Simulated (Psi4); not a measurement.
CH₆AlNO (charge +1): single-point calculation

The run: single-point calculation of CH₆AlNO, charge +1, multiplicity 2. Method and program: PBE0/def2-SVPD, UKS (Psi4 1.11).

The geometry was optimised with PBE0/def2-SVPD.

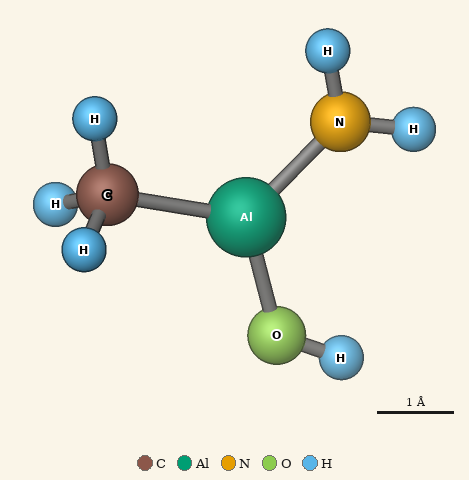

Figure 1. The input geometry (ball-and-stick view, seen at a tilt). Sticks mark near contacts. Bond lengths as drawn: Al–C 1.94 Å, Al–N 1.78 Å, Al–O 1.72 Å, C–H 1.10 Å, H–N 1.01 Å and H–O 0.96 Å.

## Input file (calc.in)
```
memory 1600 MB

molecule {
  1 2
  C
  Al 1 1.941654
  N 2 1.782611 1 122.79969
  O 2 1.721093 3 119.83769 1 179.86307
  H 1 1.101592 2 111.01481 4 55.80562
  H 1 1.101788 5 106.31413 2 120.79028
  H 1 1.10029 5 107.68969 6 115.04178
  H 3 1.011627 2 124.02516 4 -179.89965
  H 3 1.011226 8 109.92311 2 -179.92709
  H 4 0.955737 2 126.8723 3 -0.05966
  symmetry c1
}

set reference uks

e, wfn = energy('pbe0/def2-SVPD', return_wfn=True)
```

Run as:
```bash
psi4 -n 1 calc.in calc.out
```

## Output
```
Psi4 1.11 release

   => Loading Basis Set <=

    Name: DEF2-SVPD
    Role: ORBITAL
    Keyword: BASIS

         ---------------------------------------------------------
                                   SCF
                              UKS Reference
                        1 Threads,   1525 MiB Core
         ---------------------------------------------------------

  ==> Geometry <==

    Molecular point group: c1
    Full point group: C1

    Geometry (in Angstrom), charge = 1, multiplicity = 2:

       Center              X                  Y                   Z               Mass
    ------------   -----------------  -----------------  -----------------  -----------------
         C            0.000896090961    -0.015958604851    -1.942795948525    12.000000000000
         AL           0.000896090961    -0.015958604851    -0.001141948525    26.981538530000
         N            0.000896090961    -1.514367103150     0.964504958759    14.003074004430
         O           -0.002671857059     1.512568339480     0.789904045618    15.994914619570
         H            0.850107154918     0.563944874647    -2.337837032188     1.007825032230
         H           -0.910258084827     0.461807515610    -2.337098369297     1.007825032230
         H            0.057922414824    -1.027278087184    -2.372469065138     1.007825032230
         H            0.004368278621    -2.444358091651     0.566392044690     1.007825032230
         H           -0.001279901493    -1.571733051266     1.974100143043     1.007825032230
         H           -0.005565943613     1.670467498007     1.732502949271     1.007825032230

  Running in c1 symmetry.

  Rotational constants: A =      0.20401  B =      0.17857  C =      0.09694 [cm^-1]
  Rotational constants: A =   6115.96997  B =   5353.42384  C =   2906.11386 [MHz]
  Nuclear repulsion =  156.759250672658141

  Charge       = 1
  Multiplicity = 2
  Electrons    = 39
  Nalpha       = 20
  Nbeta        = 19

  ==> Algorithm <==

  SCF Algorithm Type is DF.
  DIIS enabled.
  MOM disabled.
  Fractional occupation disabled.
  Guess Type is SAD.
  Energy threshold   = 1.00e-06
  Density threshold  = 1.00e-06
  Integral threshold = 1.00e-12

  ==> Primary Basis <==

  Basis Set: DEF2-SVPD
    Blend: DEF2-SVPD
    Number of shells: 59
    Number of basis functions: 135
    Number of Cartesian functions: 143
    Spherical Harmonics?: true
    Max angular momentum: 2

  ==> DFT Potential <==

   => LibXC <=

    Version 7.1.2

   => Composite Functional: PBE0 <=

    PBE0 Hyb-GGA Exchange-Correlation Functional

    Deriv               =              1
    GGA                 =           TRUE
    Meta                =          FALSE

    Exchange Hybrid     =           TRUE
    MP2 Hybrid          =          FALSE

   => Exchange Functionals <=

    0.7500   Perdew, Burke & Ernzerhof

   => Exact (HF) Exchange <=

    0.2500               HF

   => Correlation Functionals <=

    1.0000   Perdew, Burke & Ernzerhof

   => LibXC Density Thresholds  <==

    XC_HYB_GGA_XC_PBEH:  1.00E-15

   => Molecular Quadrature <=

    Radial Scheme          =       TREUTLER
    Pruning Scheme         =           NONE
    Nuclear Scheme         =       TREUTLER

    Blocking Scheme        =         OCTREE
    BS radius alpha        =              1
    Pruning alpha          =              1
    Radial Points          =             75
    Spherical Points       =            302
    Total Points           =         217271
    Total Blocks           =           1690
    Max Points             =            256
    Max Functions          =            134
    Weights Tolerance      =       1.00E-15

   => Loading Basis Set <=

    Name: (DEF2-SVPD AUX)
    Role: JKFIT
    Keyword: DF_BASIS_SCF

  ==> Integral Setup <==

  DFHelper Memory: AOs need 0.068 GiB; user supplied 0.427 GiB.
  SCF_SUBTYPE=INCORE selected. In-core MEM_DF algorithm will be used.
  Using in-core AOs.

  ==> MemDFJK: Density-Fitted J/K Matrices <==

    J tasked:                   Yes
    K tasked:                   Yes
    wK tasked:                   No
    Memory [MiB]:               437
    Algorithm:                 Core
    Schwarz Cutoff:           1E-12
    Mask sparsity (%):       0.8340
    Fitting Condition:        1E-10

   => Auxiliary Basis Set <=

  Basis Set: (DEF2-SVPD AUX)
    Blend: DEF2-UNIVERSAL-JKFIT
    Number of shells: 149
    Number of basis functions: 465
    Number of Cartesian functions: 550
    Spherical Harmonics?: true
    Max angular momentum: 4

  Cached 100.0% of DFT collocation blocks in 0.690 [GiB].

  Minimum eigenvalue in the overlap matrix is 1.2036393987E-04.
  Reciprocal condition number of the overlap matrix is 1.4138657906E-05.
    Using symmetric orthogonalization.

  ==> Pre-Iterations <==

  SCF Guess: Superposition of Atomic Densities via on-the-fly atomic UHF (no occupation information).

   -------------------------
    Irrep   Nso     Nmo
   -------------------------
     A        135     135
   -------------------------
    Total     135     135
   -------------------------

  ==> Iterations <==

                           Total Energy        Delta E     RMS |[F,P]|

   @DF-UKS iter SAD:  -412.76361871245865   -4.12764e+02   0.00000e+00
   @DF-UKS iter   1:  -412.93474175373734   -1.71123e-01   7.26183e-03 DIIS/ADIIS
   @DF-UKS iter   2:  -411.57280949123475    1.36193e+00   1.34655e-02 DIIS/ADIIS
   @DF-UKS iter   3:  -413.24228667551625   -1.66948e+00   3.75112e-03 DIIS/ADIIS
   @DF-UKS iter   4:  -413.37016469423298   -1.27878e-01   5.67286e-04 DIIS/ADIIS
   @DF-UKS iter   5:  -413.37245147467115   -2.28678e-03   3.86800e-04 DIIS/ADIIS
   @DF-UKS iter   6:  -413.37371013013427   -1.25866e-03   1.64001e-04 DIIS/ADIIS
   @DF-UKS iter   7:  -413.37393991554256   -2.29785e-04   4.39354e-05 DIIS
   @DF-UKS iter   8:  -413.37396263893112   -2.27234e-05   1.35328e-05 DIIS
   @DF-UKS iter   9:  -413.37396521544542   -2.57651e-06   6.46795e-06 DIIS
   @DF-UKS iter  10:  -413.37396578431878   -5.68873e-07   2.72223e-06 DIIS
   @DF-UKS iter  11:  -413.37396585393680   -6.96180e-08   1.49947e-06 DIIS
   @DF-UKS iter  12:  -413.37396587795502   -2.40182e-08   4.53771e-07 DIIS
  Energy and wave function converged.

  ==> Post-Iterations <==

   Electrons on quadrature grid:
      Nalpha   =   20.0000049128 ; deviation = 4.913e-06
      Nbeta    =   19.0000074579 ; deviation = 7.458e-06
      Ntotal   =   39.0000123707 ; deviation = 1.237e-05

   @Spin Contamination Metric:   8.428519703E-03
   @S^2 Expected:                7.500000000E-01
   @S^2 Observed:                7.584285197E-01
   @S   Expected:                5.000000000E-01
   @S   Observed:                5.000000000E-01

    Orbital Energies [Eh]
    ---------------------

    Alpha Occupied:

       1A    -56.371064     2A    -19.409108     3A    -14.732382
       4A    -10.377828     5A     -4.399125     6A     -2.935365
       7A     -2.931887     8A     -2.927374     9A     -1.195120
      10A     -1.184694    11A     -0.852528    12A     -0.813214
      13A     -0.759021    14A     -0.707528    15A     -0.663314
      16A     -0.562673    17A     -0.561569    18A     -0.551956
      19A     -0.543202    20A     -0.496479

    Alpha Virtual:

      21A     -0.203195    22A     -0.184265    23A     -0.139750
      24A     -0.126281    25A     -0.116760    26A     -0.086908
      27A     -0.063643    28A     -0.057123    29A     -0.056000
      30A     -0.048618    31A     -0.038556    32A     -0.020809
      33A     -0.018668    34A     -0.005378    35A      0.016390
      36A      0.024571    37A      0.032826    38A      0.041119
      39A      0.063779    40A      0.068549    41A      0.070384
      42A      0.091149    43A      0.106712    44A      0.123593
      45A      0.124517    46A      0.142503    47A      0.149996
      48A      0.167016    49A      0.173629    50A      0.177703
      51A      0.189445    52A      0.192063    53A      0.203569
      54A      0.208377    55A      0.216561    56A      0.231789
      57A      0.239691    58A      0.245353    59A      0.251391
      60A      0.263441    61A      0.271472    62A      0.279336
      63A      0.290473    64A      0.294781    65A      0.313490
      66A      0.332616    67A      0.351545    68A      0.359829
      69A      0.367656    70A      0.383896    71A      0.414942
      72A      0.432332    73A      0.451486    74A      0.458942
      75A      0.499202    76A      0.503905    77A      0.523088
      78A      0.567039    79A      0.594282    80A      0.625677
      81A      0.654843    82A      0.680609    83A      0.708701
      84A      0.729541    85A      0.735306    86A      0.768895
      87A      0.779934    88A      0.795086    89A      0.826349
      90A      0.845474    91A      0.890977    92A      0.916715
      93A      0.941500    94A      0.998230    95A      1.030567
      96A      1.044447    97A      1.052182    98A      1.257076
      99A      1.328579   100A      1.360672   101A      1.388311
     102A      1.420206   103A      1.485872   104A      1.537950
     105A      1.539199   106A      1.582958   107A      1.632627
     108A      1.650697   109A      1.666122   110A      1.739382
     111A      1.742205   112A      1.776600   113A      1.834195
     114A      1.866082   115A      1.886700   116A      1.905706
     117A      1.969897   118A      2.087392   119A      2.177151
     120A      2.190953   121A      2.217069   122A      2.308569
     123A      2.358499   124A      2.377047   125A      2.585982
     126A      2.631325   127A      2.658988   128A      2.767196
     129A      2.847333   130A      2.908413   131A      2.945131
     132A      2.951012   133A      3.044591   134A      3.210257
     135A      3.712023

    Beta Occupied:

       1A    -56.371297     2A    -19.404775     3A    -14.713001
       4A    -10.377891     5A     -4.399465     6A     -2.935874
       7A     -2.932301     8A     -2.927647     9A     -1.176361
      10A     -1.138291    11A     -0.852406    12A     -0.798811
      13A     -0.743154    14A     -0.702282    15A     -0.562461
      16A     -0.561181    17A     -0.547342    18A     -0.516197
      19A     -0.495959

    Beta Virtual:

      20A     -0.441071    21A     -0.197877    22A     -0.170696
      23A     -0.137178    24A     -0.124845    25A     -0.114643
      26A     -0.085984    27A     -0.060585    28A     -0.054210
      29A     -0.047175    30A     -0.042813    31A     -0.037469
      32A     -0.019961    33A     -0.017908    34A     -0.005075
      35A      0.021154    36A      0.024656    37A      0.035526
      38A      0.046599    39A      0.064696    40A      0.073284
      41A      0.074571    42A      0.092556    43A      0.107760
      44A      0.126879    45A      0.128432    46A      0.144536
      47A      0.150370    48A      0.169989    49A      0.176679
      50A      0.178824    51A      0.193690    52A      0.194308
      53A      0.204772    54A      0.212223    55A      0.218115
      56A      0.234915    57A      0.240402    58A      0.248441
      59A      0.252214    60A      0.263891    61A      0.274573
      62A      0.280607    63A      0.292663    64A      0.295991
      65A      0.313468    66A      0.335473    67A      0.358609
      68A      0.360028    69A      0.369100    70A      0.393273
      71A      0.415779    72A      0.433950    73A      0.454225
      74A      0.461251    75A      0.501460    76A      0.508455
      77A      0.525425    78A      0.571516    79A      0.595418
      80A      0.628887    81A      0.658430    82A      0.685057
      83A      0.713109    84A      0.733569    85A      0.760496
      86A      0.783353    87A      0.797334    88A      0.811909
      89A      0.827950    90A      0.847311    91A      0.894464
      92A      0.917982    93A      0.942203    94A      0.999075
      95A      1.031945    96A      1.057231    97A      1.075458
      98A      1.260404    99A      1.340096   100A      1.364711
     101A      1.397747   102A      1.424770   103A      1.501019
     104A      1.538245   105A      1.541539   106A      1.583548
     107A      1.636313   108A      1.654080   109A      1.667755
     110A      1.741730   111A      1.747229   112A      1.777712
     113A      1.834889   114A      1.866139   115A      1.889106
     116A      1.906733   117A      1.974022   118A      2.135978
     119A      2.180245   120A      2.217582   121A      2.251873
     122A      2.358913   123A      2.368753   124A      2.377099
     125A      2.600875   126A      2.633925   127A      2.671361
     128A      2.779388   129A      2.858841   130A      2.934408
     131A      2.945172   132A      2.952295   133A      3.049128
     134A      3.220061   135A      3.715465

    Final Occupation by Irrep:
              A
    DOCC [    19 ]
    SOCC [     1 ]
    NA   [    20 ]
    NB   [    19 ]

  @DF-UKS Final Energy:  -413.37396587795502

   => Energetics <=

    Nuclear Repulsion Energy =            156.7592506726581405
    One-Electron Energy =                -872.9019015695915868
    Two-Electron Energy =                 334.0126525922720475
    DFT Exchange-Correlation Energy =     -31.2439675732936450
    Empirical Dispersion Energy =           0.0000000000000000
    VV10 Nonlocal Energy =                  0.0000000000000000
    Total Energy =                       -413.3739658779550155

  UHF NO Occupations:
  HONO-2 :   18  A 1.9990616
  HONO-1 :   19  A 1.9971511
  HONO-0 :   20  A 1.0000000
  LUNO+0 :   21  A 0.0028489
  LUNO+1 :   22  A 0.0009384
  LUNO+2 :   23  A 0.0002148
  LUNO+3 :   24  A 0.0001668

Computation Completed

Properties will be evaluated at   0.000000,   0.000000,   0.000000 [a0]

Properties computed using the SCF density matrix

 Multipole Moments:

 ------------------------------------------------------------------------------------
     Multipole            Electronic (a.u.)      Nuclear  (a.u.)        Total (a.u.)
 ------------------------------------------------------------------------------------

 L = 1.  Multiply by 2.5417464519 to convert [e a0] to [Debye]
 Dipole X            :          0.0057589           -0.0052583            0.0005006
 Dipole Y            :          0.0233707           -2.1739142           -2.1505434
 Dipole Z            :          4.1230385           -2.5988709            1.5241675
 Magnitude           :                                                    2.6358915

 ------------------------------------------------------------------------------------

	total time  =         28 seconds =       0.47 minutes

    Psi4 run time: 0:00:28.90
```

## Key numbers

```tsv
quantity	value
outcome	converged
total energy	−413.373966 hartree
basis functions	135
⟨S²⟩	0.758
hardware	1 thread of AMD EPYC (Zen 3), 176 GiB of memory available, shared host
wall time	31 s
peak memory	0.98 GiB
```
